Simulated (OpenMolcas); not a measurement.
# [B2H7]− at MP2/pcseg-0 (Cholesky decomposition, fermi aufbau 1)

Wanted: energy and gradient of [B2H7]−. 

Program for the calculation: OpenMolcas 26.06.

## (1) Starting point

[B2H7]−: 9 atoms, total charge -1, spin state singlet. The shape comes from GFN2-xTB, which is rough for such elements, and wasn't checked as a minimum.

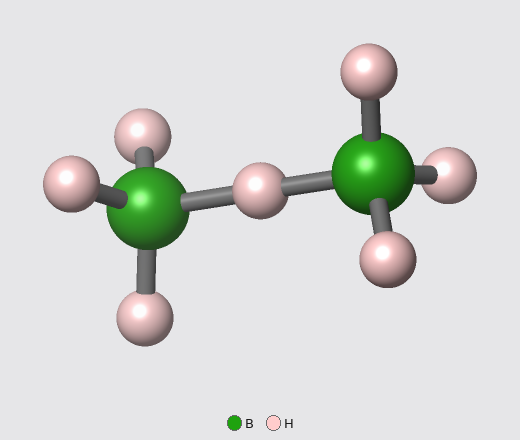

Viewed from a chosen angle; boron green, hydrogen pink.

## (2) Energy and gradient at MP2/pcseg-0 (Cholesky decomposition, fermi aufbau 1)

Input file struct.xyz:

```xyz
9

B      0.998980     0.432440    -0.745020
H     -0.001410     0.003060     0.001110
B     -0.997930    -0.431900     0.744300
H      0.693930     1.535020    -1.106020
H      1.967190     0.430160    -0.036430
H      1.091060    -0.342710    -1.656210
H     -1.902880    -0.657850    -0.011110
H     -1.250220     0.453020     1.515040
H     -0.598710    -1.421240     1.294350
```

Input file run.input:

```
>>> EXPORT MOLCAS_PRINT=2
&GATEWAY
BasLib=$CurrDir
Coord=struct.xyz
Basis=pcseg-0
Group=NoSym
&SEWARD
Low
&SCF
Charge=-1
Fermi=1
PrOrbitals=1 1
&MBPT2
Frozen=2
Grdt
&ALASKA
```

The basis set pcseg-0 is read from a file made from the Basis Set Exchange's data (not shown).

On the command line:

```bash
export MOLCAS_MEM=1860
pymolcas run.input > run.log
```

The program printed:

```text
--- Start Module: gateway ---

                                              &GATEWAY

                       available to each process: 1.9 GB of memory, 1 thread

 Basis Set     1 Label: B.PCSEG-0
 Basis set is read from library:.
 basistype.tbl is not found

 Basis Set     2 Label: H.PCSEG-0
 Basis set is read from library:.
 basistype.tbl is not found

 Basis Set     3 Label: B.PCSEG-0
 Basis set is read from library:.
 basistype.tbl is not found

 Basis Set     4 Label: H.PCSEG-0
 Basis set is read from library:.
 basistype.tbl is not found

++    Symmetry information:
      ---------------------

                    Character Table for C1

                             E
                    a        1  x, y, xy, Rz, z, xz, Ry, yz, Rx, I
--

++    Basis set information:
      ----------------------

      Basis set label: B.PCSEG-0.........

[... 222 lines left out ...]
                                   SCF        iterations: Energy and convergence statistics
[... 108 lines left out ...]
WARNING!
[... 52 lines left out ...]
       Reference weight ( Cref**2 )         =        0.93833
[... 70 lines left out ...]
WARNING!
[... 34 lines left out ...]
WARNING!
[... 34 lines left out ...]
WARNING!
[... 34 lines left out ...]
WARNING!
[... 34 lines left out ...]
WARNING!
[... 34 lines left out ...]
WARNING!
[... 34 lines left out ...]
WARNING!
[... 34 lines left out ...]
WARNING!
[... 3 lines left out ...]
   * Point #  39 of   42 done.
    (Perturbation   39)

WARNING!
Default frozen orbitals as non valence orbitals is overwritten by user input.
Default values:   2

   * Point #  40 of   42 done.
    (Perturbation   40)

WARNING!
Default frozen orbitals as non valence orbitals is overwritten by user input.
Default values:   2

   * Point #  41 of   42 done.
    (Perturbation   41)

WARNING!
Default frozen orbitals as non valence orbitals is overwritten by user input.
Default values:   2

   * Point #  42 of   42 done.
    (Perturbation   42)

 Numerical gradient, root     1
  ---------------------------------------------
                 X           Y           Z
  ---------------------------------------------
  B1          -0.000149   -0.000222    0.000138
  H2          -0.000432    0.000420    0.000463
  B3           0.000570    0.000203    0.000120
[... 5 lines of this table left out ...]
  H9          -0.007025    0.008022   -0.002958
  ---------------------------------------------
--- Stop Module: numerical_gradient /rc=_RC_ALL_IS_WELL_ ---
--- Module numerical_gradient spent 33 seconds ---

.##################.
.# Happy landing! #.
.##################.

    Timing: Wall=35.49 User=30.24 System=4.58
```

Wall time 36 s (1 thread of Arm Neoverse V2, shared host).

## (3) Outcome

At MP2/pcseg-0 (Cholesky decomposition, fermi aufbau 1), 2 core orbitals frozen:

```
                                   quantity         value
                               total energy  -53.40364 Eh
        HOMO energy (Hartree–Fock orbitals)      -6.96 eV
        LUMO energy (Hartree–Fock orbitals)       9.67 eV
      HOMO–LUMO gap (Hartree–Fock orbitals)      16.63 eV
correlation energy (2 core orbitals frozen)    -145.8 mEh
                   largest force on an atom    0.572 eV/Å
```

In words: Mulliken charges of the mean-field density run from -0.61 on H2 to +0.20 on B1. The largest force is 0.57 eV/Å: the shape isn't a stationary point for this species at this level.
